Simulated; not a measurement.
# Rb4As: a trial structure relaxed, part 2 of 4

The task: take a trial cell of Rb4As to zero force and stress.

DFT PBE, scalar-relativistic, plane waves, PAW. Earlier steps stand in the parts before.

**3. Coarse relaxation**

Contents of input.yaml:

```yaml
crystal:
  lattice:
    - [5.90371664, 0.0, 0.0]
    - [0.0, 5.90371664, 0.0]
    - [0.0, 0.0, 5.90371664]
  atoms:
    - { symbol: Rb, position: [0.5, 0.5, 0.5] }
    - { symbol: Rb, position: [0.0, 0.5, 0.5] }
    - { symbol: Rb, position: [0.5, 0.0, 0.5] }
    - { symbol: Rb, position: [0.5, 0.5, 0.0] }
    - { symbol: As, position: [0.0, 0.0, 0.0] }
basis:
  ecutwfc: 420
kpoints:
  mp_grid: { grid: [4, 4, 4] }
hamiltonian:
  xc: pbe
scf:
  occupations: { method: gaussian, width: 0.1 }
  lower_state_search: "off"
output:
  forces: true
  stress: true
  eigenvalues: true
relax:
  adjacent_minimum: "off"
  f_tol: 0.04
  max_steps: 70
  cell: { stress_tol: 0.4 }
```

Launch:

```
$ dft run input.yaml --threads 1 --pin off --max-ram 2048MiB --backend cpu --events-out ev --progress --plain --runs-dir out
```

What it wrote:

```text
Warning: RAYON_NUM_THREADS=1 ignored (pool sized by the plan → 1); use --threads N
Engine: dft, aarch64-unknown-linux-gnu
Pseudopotentials: kind: paw
Pseudopotential: Rb, paw, valence charge 9, recommended cutoff 420 eV (normal), Rb.paw
Pseudopotential: As, paw, valence charge 15, recommended cutoff 420 eV (normal), As.paw
Functional definition: PBE
  parameter kappa = 0.804
  parameter beta = 0.06672455060314922
  exchange = pbe_x(kappa = kappa, mu = beta*pi^2/3)
  correlation = pbe_c(beta = beta)
Crystal: 5 atoms, lattice volume = 205.767 Å³
Basis set: ecut = 420 eV, 3959 PW (Γ), exchange–correlation on 80×80×80 points (8 copies of the dense FFT grid, shifted against one another)
Bands: 31, of which v1, the nominal top of the filled ones, is band 26 counted from 1 (25 counted from 0)
Symmetry: 48 space group operations
Space group: Pm-3m (ITA 221), of the structure as read, at distance tolerance 5.9e-5 Å
k-points: 10 of 64
Non-local potential: Rb, projectors of the file, l = 0: 3, l = 1: 2, l = 2: 2
Non-local potential: As, projectors of the file, l = 0: 2, l = 1: 2, l = 2: 3, l = 3: 1
PAW form: soft (Blöchl's): semilocal exchange-correlation on the pseudo side does not see the compensation charge
PAW one-centre angular grid: Rb, 110 points (default); XC on 64 Gauss nodes
PAW one-centre angular grid: As, 590 points (default); XC on 64 Gauss nodes
Initial density: superposition of atomic densities (neutral atoms: chi_scale 0, normalization atom), corrected by the library's trained network
Initial wavefunctions: pseudopotential atomic-orbital guess
Functional: x = pbe(κ = 0.804, μ = 0.2195149727645171), c = pbe(β = 0.06672455060314922)
SCF iter   1: F=—  HF=-17920.934088 eV  |F-HF|=—  |Δ(HF+E_count)|=         —  Δρ=3.99e-3  dr2=8.55e-2  ethr=1.77e-3  ⟨swp⟩=9.7  Hψ=1707  notcnv=0
preconditioner: auto → Kerker (q_TF=auto, 2.162 Å⁻¹)  [metal: Δε(μ)=0.062 eV  Ē_g=2.203 eV  σ=0.100 eV  W_gap=0.34  n_scr=32 (ndim 8)  ℏωp=6.8 eV  f_vac=0.003  D(μ)=4.83/eV (n_scr^D=26)]
SCF iter   2: F=—  HF=-17920.928266 eV  |F-HF|=—  |Δ(HF+E_count)|=   5.82e-3  Δρ=2.33e-3  dr2=2.97e-2  ethr=1.68e-4  ⟨swp⟩=1.5  Hψ=417  notcnv=0  defer=1
SCF iter   3: F=—  HF=-17920.927292 eV  |F-HF|=—  |Δ(HF+E_count)|=   9.74e-4  Δρ=7.99e-4  dr2=5.94e-3  ethr=5.82e-5  ⟨swp⟩=2.4  Hψ=557  notcnv=0  defer=1
SCF iter   4: F=—  HF=-17920.926587 eV  |F-HF|=—  |Δ(HF+E_count)|=   7.06e-4  Δρ=4.32e-4  dr2=1.15e-3  ethr=1.16e-5  ⟨swp⟩=2.0  Hψ=560  notcnv=0  defer=1
SCF iter   5: F=—  HF=-17920.926291 eV  |F-HF|=—  |Δ(HF+E_count)|=   2.95e-4  Δρ=1.64e-4  dr2=1.17e-4  ethr=2.26e-6  ⟨swp⟩=2.0  Hψ=568  notcnv=0  defer=1
SCF iter   6: F=—  HF=-17920.926311 eV  |F-HF|=—  |Δ(HF+E_count)|=   1.99e-5  Δρ=6.58e-5  dr2=1.76e-5  ethr=2.29e-7  ⟨swp⟩=2.3  Hψ=397  notcnv=0  defer=1
SCF iter   7: F=—  HF=-17920.925947 eV  |F-HF|=—  |Δ(HF+E_count)|=   3.64e-4  Δρ=1.66e-5  dr2=9.57e-7  ethr=3.46e-8  ⟨swp⟩=2.0  Hψ=518  notcnv=0  defer=4
SCF iter   8: F=-17920.925949 eV  HF=-17920.925949 eV  |F-HF|=7.23e-8  |Δ(HF+E_count)|=   1.07e-6  Δρ=4.67e-6  dr2=8.96e-8  ethr=1.96e-10  ⟨swp⟩=6.9  Hψ=1612  notcnv=0
SCF 1 converged in 8 iterations: F = -17920.925949 eV  dr2 = 8.96e-8
relax step   1: F+E_penalty+E_count = -17920.92594863 eV  Δ(F+E_penalty+E_count) = +0.000e0 eV  max|allowed force component| = 9.466e-30 eV/Å  Δτ_max = 0.0000 Å  P = +3.519 GPa  Ω = 205.767 Å³  (8 SCF iters, dr2 threshold 1.00e-7 eV, accepted)
Crystal: 5 atoms, lattice volume = 225.829 Å³
Basis set: ecut = 420 eV, 4385 PW (Γ), exchange–correlation on 80×80×80 points (8 copies of the dense FFT grid, shifted against one another)
Initial density: handed on by an earlier stage of this run
Initial wavefunctions: those handed on with the density
iter 1 solved again at ethr=6.61e-4 eV; its pass at ethr=3.10e-3 eV (dr2=3.37e-1 eV) is discarded
SCF iter   1: F=—  HF=-17921.366732 eV  |F-HF|=—  |Δ(HF+E_count)|=         —  Δρ=5.87e-3  dr2=3.41e-1  ethr=6.61e-4  ⟨swp⟩=1.0  Hψ=1563  notcnv=0
preconditioner: auto → Resta (q_TF=auto, 2.129 Å⁻¹)  ε∞=10.7  [insulator: Δε(μ)=0.210 eV  Ē_g=2.100 eV  σ=0.100 eV  W_gap=0.70  n_scr=32 (ndim 8)  ℏωp=6.5 eV  f_vac=0.000  D(μ)=1.48/eV (n_scr^D=6)  ε∞_Penn≈10.7]
SCF iter   2: F=—  HF=-17921.313342 eV  |F-HF|=—  |Δ(HF+E_count)|=   5.34e-2  Δρ=9.69e-4  dr2=5.57e-3  ethr=6.61e-4  ⟨swp⟩=2.6  Hψ=403  notcnv=0
SCF iter   3: F=—  HF=-17921.310620 eV  |F-HF|=—  |Δ(HF+E_count)|=   2.72e-3  Δρ=7.05e-4  dr2=2.51e-3  ethr=1.09e-5  ⟨swp⟩=2.1  Hψ=602  notcnv=0
SCF iter   4: F=—  HF=-17921.310193 eV  |F-HF|=—  |Δ(HF+E_count)|=   4.27e-4  Δρ=4.13e-4  dr2=8.19e-4  ethr=4.91e-6  ⟨swp⟩=2.1  Hψ=476  notcnv=0
SCF iter   5: F=—  HF=-17921.310015 eV  |F-HF|=—  |Δ(HF+E_count)|=   1.78e-4  Δρ=8.58e-5  dr2=6.13e-5  ethr=1.61e-6  ⟨swp⟩=2.4  Hψ=442  notcnv=0
SCF iter   6: F=—  HF=-17921.309634 eV  |F-HF|=—  |Δ(HF+E_count)|=   3.81e-4  Δρ=2.88e-5  dr2=7.15e-6  ethr=1.20e-7  ⟨swp⟩=2.0  Hψ=492  notcnv=0
SCF iter   7: F=-17921.309634 eV  HF=-17921.309634 eV  |F-HF|=1.97e-7  |Δ(HF+E_count)|=   4.39e-8  Δρ=7.03e-6  dr2=2.44e-7  ethr=9.80e-10  ⟨swp⟩=6.3  Hψ=1663  notcnv=0
SCF 2 converged in 7 iterations: F = -17921.309634 eV  dr2 = 2.44e-7
relax step   2: F+E_penalty+E_count = -17921.30963444 eV  Δ(F+E_penalty+E_count) = -3.837e-1 eV  max|allowed force component| = 3.247e-30 eV/Å  Δτ_max = 0.0000 Å  P = +2.612 GPa  Ω = 225.829 Å³  energy of the carried Pulay correction = -3.891e-4 eV  (7 SCF iters, dr2 threshold 5.00e-7 eV, accepted)
Crystal: 5 atoms, lattice volume = 259.385 Å³
Basis set: ecut = 420 eV, 5041 PW (Γ), exchange–correlation on 80×80×80 points (8 copies of the dense FFT grid, shifted against one another)
iter 1 solved again at ethr=1.84e-3 eV; its pass at ethr=3.10e-3 eV (dr2=9.36e-1 eV) is discarded
SCF iter   1: F=—  HF=-17921.894486 eV  |F-HF|=—  |Δ(HF+E_count)|=         —  Δρ=8.94e-3  dr2=9.37e-1  ethr=1.84e-3  ⟨swp⟩=1.0  Hψ=1875  notcnv=0
preconditioner: auto → Kerker (q_TF=auto, 2.080 Å⁻¹)  [metal: Δε(μ)=0.057 eV  Ē_g=1.976 eV  σ=0.100 eV  W_gap=0.31  n_scr=32 (ndim 8)  ℏωp=6.1 eV  f_vac=0.001  D(μ)=3.88/eV (n_scr^D=18)]
SCF iter   2: F=—  HF=-17921.766261 eV  |F-HF|=—  |Δ(HF+E_count)|=   1.28e-1  Δρ=1.69e-3  dr2=3.56e-2  ethr=1.84e-3  ⟨swp⟩=2.3  Hψ=377  notcnv=0
preconditioner: auto → Resta (q_TF=auto, 2.080 Å⁻¹)  ε∞=12.3  [insulator: Δε(μ)=0.233 eV  Ē_g=1.811 eV  σ=0.100 eV  W_gap=0.62  n_scr=32 (ndim 8)  ℏωp=6.1 eV  f_vac=0.001  D(μ)=4.90/eV (n_scr^D=26)  ε∞_Penn≈12.3]
SCF iter   3: F=—  HF=-17921.757113 eV  |F-HF|=—  |Δ(HF+E_count)|=   9.15e-3  Δρ=1.05e-3  dr2=5.72e-3  ethr=6.99e-5  ⟨swp⟩=2.0  Hψ=558  notcnv=0
SCF iter   4: F=—  HF=-17921.755956 eV  |F-HF|=—  |Δ(HF+E_count)|=   1.16e-3  Δρ=6.52e-4  dr2=1.72e-3  ethr=1.12e-5  ⟨swp⟩=2.0  Hψ=545  notcnv=0
SCF iter   5: F=—  HF=-17921.755589 eV  |F-HF|=—  |Δ(HF+E_count)|=   3.67e-4  Δρ=1.27e-4  dr2=1.86e-4  ethr=3.37e-6  ⟨swp⟩=2.0  Hψ=569  notcnv=0
SCF iter   6: F=—  HF=-17921.755383 eV  |F-HF|=—  |Δ(HF+E_count)|=   2.06e-4  Δρ=7.89e-5  dr2=8.85e-5  ethr=3.65e-7  ⟨swp⟩=2.0  Hψ=573  notcnv=0
SCF iter   7: F=—  HF=-17921.755376 eV  |F-HF|=—  |Δ(HF+E_count)|=   6.86e-6  Δρ=1.73e-5  dr2=3.02e-6  ethr=1.73e-7  ⟨swp⟩=1.9  Hψ=334  notcnv=0
SCF iter   8: F=-17921.755376 eV  HF=-17921.755376 eV  |F-HF|=1.27e-8  |Δ(HF+E_count)|=   6.96e-7  Δρ=3.84e-6  dr2=9.95e-8  ethr=9.80e-10  ⟨swp⟩=9.6  Hψ=1593  notcnv=0
SCF 3 converged in 8 iterations: F = -17921.755376 eV  dr2 = 9.95e-8
relax step   3: F+E_penalty+E_count = -17921.75537650 eV  Δ(F+E_penalty+E_count) = -4.457e-1 eV  max|allowed force component| = 4.983e-30 eV/Å  Δτ_max = 0.0000 Å  P = +1.868 GPa  Ω = 259.385 Å³  energy of the carried Pulay correction = -9.653e-4 eV  (8 SCF iters, dr2 threshold 5.00e-7 eV, accepted)
Crystal: 5 atoms, lattice volume = 296.111 Å³
Basis set: ecut = 420 eV, 5743 PW (Γ), exchange–correlation on 80×80×80 points (8 copies of the dense FFT grid, shifted against one another)
iter 1 solved again at ethr=1.27e-3 eV; its pass at ethr=3.10e-3 eV (dr2=6.47e-1 eV) is discarded
SCF iter   1: F=—  HF=-17922.142943 eV  |F-HF|=—  |Δ(HF+E_count)|=         —  Δρ=7.09e-3  dr2=6.50e-1  ethr=1.27e-3  ⟨swp⟩=1.0  Hψ=1645  notcnv=0
preconditioner: auto → LDOS  [insulator: Δε(μ)=0.162 eV  Ē_g=1.795 eV  σ=0.100 eV  W_gap=0.56  n_scr=32 (ndim 8)  ℏωp=5.7 eV  f_vac=0.012  D(μ)=5.05/eV (n_scr^D=26)  ε∞_Penn≈11.1  β→1.0]
SCF iter   2: F=—  HF=-17922.056466 eV  |F-HF|=—  |Δ(HF+E_count)|=   8.65e-2  Δρ=1.12e-3  dr2=7.98e-3  ethr=1.27e-3  ⟨swp⟩=2.0  Hψ=381  notcnv=0
SCF iter   3: F=—  HF=-17922.059829 eV  |F-HF|=—  |Δ(HF+E_count)|=   3.36e-3  Δρ=4.14e-4  dr2=2.03e-3  ethr=1.56e-5  ⟨swp⟩=2.0  Hψ=372  notcnv=0
SCF iter   4: F=—  HF=-17922.060035 eV  |F-HF|=—  |Δ(HF+E_count)|=   2.06e-4  Δρ=1.53e-4  dr2=2.32e-4  ethr=3.97e-6  ⟨swp⟩=2.1  Hψ=565  notcnv=0
SCF iter   5: F=—  HF=-17922.060266 eV  |F-HF|=—  |Δ(HF+E_count)|=   2.31e-4  Δρ=6.46e-5  dr2=2.89e-5  ethr=4.55e-7  ⟨swp⟩=2.0  Hψ=564  notcnv=0
SCF iter   6: F=—  HF=-17922.060269 eV  |F-HF|=—  |Δ(HF+E_count)|=   2.68e-6  Δρ=2.50e-5  dr2=6.45e-6  ethr=5.67e-8  ⟨swp⟩=2.0  Hψ=561  notcnv=0
SCF iter   7: F=-17922.060269 eV  HF=-17922.060270 eV  |F-HF|=2.89e-7  |Δ(HF+E_count)|=   8.50e-7  Δρ=6.86e-6  dr2=4.93e-7  ethr=9.80e-10  ⟨swp⟩=7.0  Hψ=1797  notcnv=0
SCF 4 converged in 7 iterations: F = -17922.060269 eV  dr2 = 4.93e-7
relax step   4: F+E_penalty+E_count = -17922.06026948 eV  Δ(F+E_penalty+E_count) = -3.049e-1 eV  max|allowed force component| = 7.705e-30 eV/Å  Δτ_max = 0.0000 Å  P = +0.872 GPa  Ω = 296.111 Å³  energy of the carried Pulay correction = -1.509e-3 eV  (7 SCF iters, dr2 threshold 5.00e-7 eV, accepted)
Crystal: 5 atoms, lattice volume = 336.149 Å³
Basis set: ecut = 420 eV, 6619 PW (Γ), exchange–correlation on 80×80×80 points (8 copies of the dense FFT grid, shifted against one another)
iter 1 solved again at ethr=1.26e-3 eV; its pass at ethr=3.10e-3 eV (dr2=6.42e-1 eV) is discarded
SCF iter   1: F=—  HF=-17922.259084 eV  |F-HF|=—  |Δ(HF+E_count)|=         —  Δρ=6.52e-3  dr2=6.45e-1  ethr=1.26e-3  ⟨swp⟩=1.0  Hψ=1655  notcnv=0
preconditioner: auto → LDOS  [metal: Δε(μ)=0.060 eV  Ē_g=1.709 eV  σ=0.100 eV  W_gap=0.33  n_scr=32 (ndim 8)  ℏωp=5.4 eV  f_vac=0.030  D(μ)=6.45/eV (n_scr^D=32)  β→1.0]
SCF iter   2: F=—  HF=-17922.181934 eV  |F-HF|=—  |Δ(HF+E_count)|=   7.71e-2  Δρ=1.64e-3  dr2=3.90e-2  ethr=1.26e-3  ⟨swp⟩=2.0  Hψ=344  notcnv=0
SCF iter   3: F=—  HF=-17922.181970 eV  |F-HF|=—  |Δ(HF+E_count)|=   3.57e-5  Δρ=4.14e-4  dr2=1.63e-3  ethr=7.65e-5  ⟨swp⟩=2.1  Hψ=571  notcnv=0
SCF iter   4: F=—  HF=-17922.181592 eV  |F-HF|=—  |Δ(HF+E_count)|=   3.77e-4  Δρ=3.10e-4  dr2=1.69e-3  ethr=3.19e-6  ⟨swp⟩=2.0  Hψ=566  notcnv=0
SCF iter   5: F=—  HF=-17922.181410 eV  |F-HF|=—  |Δ(HF+E_count)|=   1.83e-4  Δρ=8.14e-5  dr2=7.64e-5  ethr=3.19e-6  ⟨swp⟩=2.0  Hψ=566  notcnv=0
SCF iter   6: F=—  HF=-17922.181781 eV  |F-HF|=—  |Δ(HF+E_count)|=   3.71e-4  Δρ=2.33e-5  dr2=6.17e-6  ethr=1.50e-7  ⟨swp⟩=2.0  Hψ=478  notcnv=0
SCF iter   7: F=—  HF=-17922.181783 eV  |F-HF|=—  |Δ(HF+E_count)|=   2.66e-6  Δρ=6.90e-6  dr2=6.00e-7  ethr=1.21e-8  ⟨swp⟩=2.0  Hψ=570  notcnv=0
SCF iter   8: F=-17922.181783 eV  HF=-17922.181783 eV  |F-HF|=6.44e-9  |Δ(HF+E_count)|=   6.29e-9  Δρ=1.45e-6  dr2=7.29e-9  ethr=9.80e-10  ⟨swp⟩=7.8  Hψ=1492  notcnv=0
SCF 5 converged in 8 iterations: F = -17922.181783 eV  dr2 = 7.29e-9
relax step   5: F+E_penalty+E_count = -17922.18178342 eV  Δ(F+E_penalty+E_count) = -1.215e-1 eV  max|allowed force component| = 6.462e-30 eV/Å  Δτ_max = 0.0000 Å  P = +0.131 GPa  Ω = 336.149 Å³  energy of the carried Pulay correction = -2.020e-3 eV  (8 SCF iters, dr2 threshold 5.00e-7 eV, accepted)
Basis set: ecut = 420 eV, 6619 PW (Γ), exchange–correlation on 96×96×96 points (8 copies of the dense FFT grid, shifted against one another)
Initial wavefunctions: pseudopotential atomic-orbital guess (no wavefunctions were taken with the density)
iter 1 solved again at ethr=5.90e-6 eV; its pass at ethr=3.10e-3 eV (dr2=3.01e-3 eV) is discarded
SCF iter   1: F=—  HF=-17922.234129 eV  |F-HF|=—  |Δ(HF+E_count)|=         —  Δρ=3.76e-4  dr2=1.12e-4  ethr=5.90e-6  ⟨swp⟩=3.2  Hψ=2136  notcnv=0
preconditioner: auto → LDOS  [metal: Δε(μ)=0.032 eV  Ē_g=1.590 eV  σ=0.100 eV  W_gap=0.18  n_scr=32 (ndim 8)  ℏωp=5.4 eV  f_vac=0.028  D(μ)=6.65/eV (n_scr^D=32)  β→1.0]
SCF iter   2: F=—  HF=-17922.234538 eV  |F-HF|=—  |Δ(HF+E_count)|=   4.09e-4  Δρ=3.77e-4  dr2=1.50e-3  ethr=2.19e-7  ⟨swp⟩=3.0  Hψ=655  notcnv=0
SCF iter   3: F=—  HF=-17922.233058 eV  |F-HF|=—  |Δ(HF+E_count)|=   1.48e-3  Δρ=4.77e-5  dr2=5.03e-6  ethr=2.19e-7  ⟨swp⟩=3.0  Hψ=613  notcnv=0
SCF iter   4: F=—  HF=-17922.233307 eV  |F-HF|=—  |Δ(HF+E_count)|=   2.49e-4  Δρ=9.14e-6  dr2=1.81e-6  ethr=9.86e-9  ⟨swp⟩=2.0  Hψ=568  notcnv=0
SCF iter   5: F=—  HF=-17922.233307 eV  |F-HF|=—  |Δ(HF+E_count)|=   8.04e-8  Δρ=3.75e-6  dr2=2.68e-7  ethr=3.55e-9  ⟨swp⟩=1.7  Hψ=325  notcnv=0
SCF iter   6: F=—  HF=-17922.233307 eV  |F-HF|=—  |Δ(HF+E_count)|=   4.79e-8  Δρ=9.69e-7  dr2=6.90e-9  ethr=5.25e-10  ⟨swp⟩=2.0  Hψ=566  notcnv=0
SCF iter   7: F=-17922.233307 eV  HF=-17922.233307 eV  |F-HF|=6.69e-10  |Δ(HF+E_count)|=   3.74e-9  Δρ=4.06e-7  dr2=1.33e-9  ethr=6.27e-12  ⟨swp⟩=5.2  Hψ=1079  notcnv=0
SCF 6 converged in 7 iterations: F = -17922.233307 eV  dr2 = 1.33e-9
relax step   6: F+E_penalty+E_count = -17922.23330713 eV  Δ(F+E_penalty+E_count) = -5.152e-2 eV  max|allowed force component| = 3.201e-30 eV/Å  Δτ_max = 0.0000 Å  P = +0.390 GPa  Ω = 336.149 Å³  stress off target by 3.90e-1 GPa  SCF on the basis re-selected at this cell (its energy is not comparable with the rows above)  (7 SCF iters)
basis re-selected at this cell: Δ(F+E_penalty+E_count) = -5.152e-2 eV, ΔP = +0.259 GPa vs the last step (what re-selecting the basis moved, of the pressure what is left beyond the Pulay correction that the steps carried, after the strain that the cell walked since its last selection, with what the two solves' SCF thresholds leave and, on support functions, any second-order correction that the steps lacked; it is no measure of the basis error at this ecutwfc). The dense FFT grid was sized anew with the basis: this SCF ran on 48×48×48 points, the steps before it on 40×40×40, so part of this shift can come from that change (see relax.cell in the input reference). This SCF's stress stands 3.90e-1 GPa from its target on what of the cell is left free (relax.cell.stress_tol is 4.00e-1 GPa) and its largest allowed force component is 3.20e-30 eV/Å (relax.f_tol is 4.00e-2 eV/Å): within both
SCF converged after 7 iterations
Free energy (F): -17922.233307 eV
Harris-Foulkes:  -17922.233307 eV  (|F-HF|=6.69e-10)
Internal energy: -17922.200031 eV  (E = F + TS)
E sigma→0 (E₀):  -17922.216669 eV
Entropy (-TS):   -0.033276 eV (-6.655 meV/atom)
Fermi energy:    2.636128 eV
--- Per-component energies (eV) ---
  E_band       = -793.978326
  E_kinetic    = 864.857596
  E_local      = -5334.537781  (includes V_loc(G=0)·N_el)
  E_nonlocal   = 24.430049
  E_hartree    = 2092.694715
  E_xc         = -595.551802
  E_vxc        = -618.858031  (∫ρ·V_xc dr)
  E_paw        = -12306.917279  (= ΣΔE_a)
  E_vpaw       = 84.742326  (= ΣTr[D̂ρ^β])
  E_aug_tail   = 0.000004  (compensation charges beyond the density's cutoff)
  E_ewald      = -2667.175533
  E_smearing   = -0.033276  (= −TS)
  E_closure    = -0.000000  (closes the sum)
  Σ components = -17922.233307   (vs F -17922.233307, Δ=0.00e0)
--- Forces (eV/Å), atoms counted from 1 ---
  atom   1  Rb     0.00000000    -0.00000000    -0.00000000
  atom   2  Rb     0.00000000     0.00000000    -0.00000000
  atom   3  Rb    -0.00000000     0.00000000    -0.00000000
  atom   4  Rb    -0.00000000     0.00000000     0.00000000
  atom   5  As     0.00000000     0.00000000    -0.00000000
  max |Σ_I F_I| component: 5.03e-30 eV/Å
--- Stress (GPa, compression-positive) ---
        0.389875       0.000000      -0.000000
        0.000000       0.389875      -0.000000
       -0.000000      -0.000000       0.389875
  P = ⅓ Tr σ = 0.3899 GPa (3.899 kbar)
--- Band table (eV; the first three rows and the last of 10) ---
  k-point 0: bands = ["-31.9981", "-31.9981", "-31.9979", "-31.9979", "-31.9979", "-27.5736", "-26.5527", "-26.5527", "-26.5466", "-11.9931", "-11.9931", "-11.9931", "-10.5623", "-10.5623", "-10.5623", "-10.5425", "-10.5425", "-10.5425", "-10.5211", "-10.5211", "-10.5211", "-6.0964", "0.9944", "2.4753", "2.4753", "2.4753", "3.4593", "3.4593", "3.4593", "3.6791", "3.6791"]
  k-point 1: bands = ["-31.9981", "-31.9981", "-31.9979", "-31.9979", "-31.9979", "-27.5721", "-26.5537", "-26.5527", "-26.5478", "-11.9912", "-11.9912", "-11.8810", "-10.6913", "-10.5601", "-10.5601", "-10.5449", "-10.5449", "-10.5429", "-10.5415", "-10.5240", "-10.5240", "-6.0935", "1.1079", "2.4242", "2.4407", "2.4407", "3.5017", "3.5440", "3.6948", "3.6948", "3.8408"]
  k-point 2: bands = ["-31.9981", "-31.9981", "-31.9979", "-31.9979", "-31.9979", "-27.5705", "-26.5551", "-26.5527", "-26.5486", "-11.9893", "-11.9893", "-11.7334", "-10.8734", "-10.5558", "-10.5558", "-10.5500", "-10.5500", "-10.5437", "-10.5433", "-10.5266", "-10.5266", "-6.0906", "1.1868", "2.4124", "2.4124", "2.7995", "2.8393", "3.5475", "4.0576", "4.0847", "4.0847"]
  k-point 9: bands = ["-31.9981", "-31.9981", "-31.9979", "-31.9979", "-31.9979", "-27.5645", "-26.5551", "-26.5551", "-26.5551", "-11.7239", "-11.7239", "-11.7239", "-10.9278", "-10.8454", "-10.8454", "-10.5861", "-10.5861", "-10.5861", "-10.5150", "-10.5150", "-10.5150", "-6.0877", "2.2114", "2.2114", "2.2114", "3.1004", "3.1004", "3.1004", "3.2411", "4.6667", "4.6667"]
--- Relaxed structure (5 steps of the walk, 5 accepted, 1 SCFs on fresh bases) ---
  F+E_penalty+E_count = -17922.23330713 eV   max|allowed force component| = 3.201e-30 eV/Å   (the final SCF, on the basis selected at the relaxed cell)
  cell:  # Å, volume = 336.1490 Å³
    - [6.953081050350923, 4.339360905947491e-33, -1.0271626370065256e-33]
    - [-2.3913630142808177e-33, 6.953081050350923, 0.0]
    - [2.0543252740130518e-33, 0.0, 6.953081050350924]
  atoms:
    - { symbol: Rb, position: [0.5, 0.5, 0.5] }
    - { symbol: Rb, position: [1.3592637639877734e-35, 0.5, 0.5] }
    - { symbol: Rb, position: [0.5, 9.514846347916892e-37, 0.5] }
    - { symbol: Rb, position: [0.5, 0.5, 6.116686938029154e-37] }
    - { symbol: As, position: [-1.359263763977567e-35, -4.077791292619507e-37, -7.475950702063065e-37] }
```

It took 24 s on 1 thread of Arm Neoverse V2, shared host; peak memory 0.48 GiB.

Step by step:

| step | energy from step 1 (eV/cell) | largest force component (eV/Å) | pressure (GPa) | volume (Å³) |
| --- | --- | --- | --- | --- |
| 1 | 0.0000 | 0.0000 | 3.52 | 205.77 |
| 2 | -0.3837 | 0.0000 | 2.61 | 225.83 |
| 3 | -0.8294 | 0.0000 | 1.87 | 259.39 |
| 4 | -1.1343 | 0.0000 | 0.87 | 296.11 |
| 5 | -1.2558 | 0.0000 | 0.13 | 336.15 |
| 6 | -1.3074 | 0.0000 | 0.39 | 336.15 |

Step 1 is the start. Step 6 repeats the geometry before it on a plane-wave basis chosen anew for that cell, so its energy need not be comparable with the rows above.

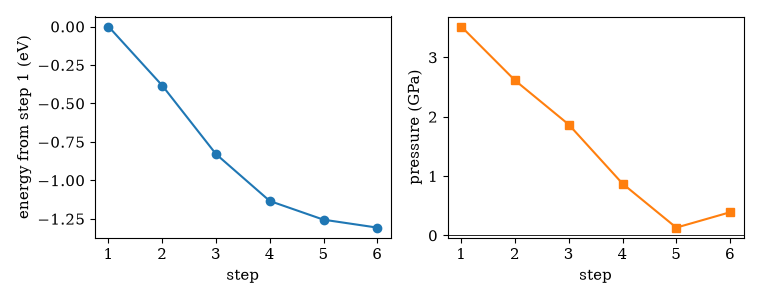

Energy and pressure along the relaxation.

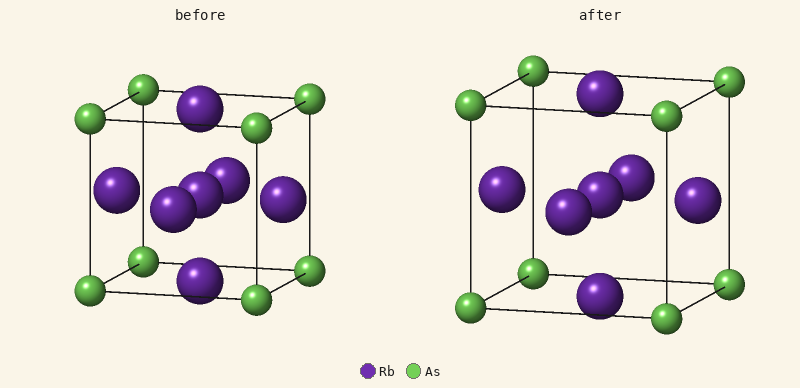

The structure before (left) and after (right) the relaxation, drawn at the same scale.

|  | before | after | change |
| --- | --- | --- | --- |
| a (Å) | 5.904 | 6.953 | +17.8 % |
| b (Å) | 5.904 | 6.953 | +17.8 % |
| c (Å) | 5.904 | 6.953 | +17.8 % |
| volume (Å³/atom) | 41.15 | 67.23 | +63.4 % |
| shortest distance (Å) | 2.952 | 3.477 | +17.8 % |
| space group (0.01 Å) | Pm-3m | Pm-3m | same |

The run keeps the 48 symmetry operations of the start, so it could not have lowered the symmetry.

(Part 2 of 4 ends here.)
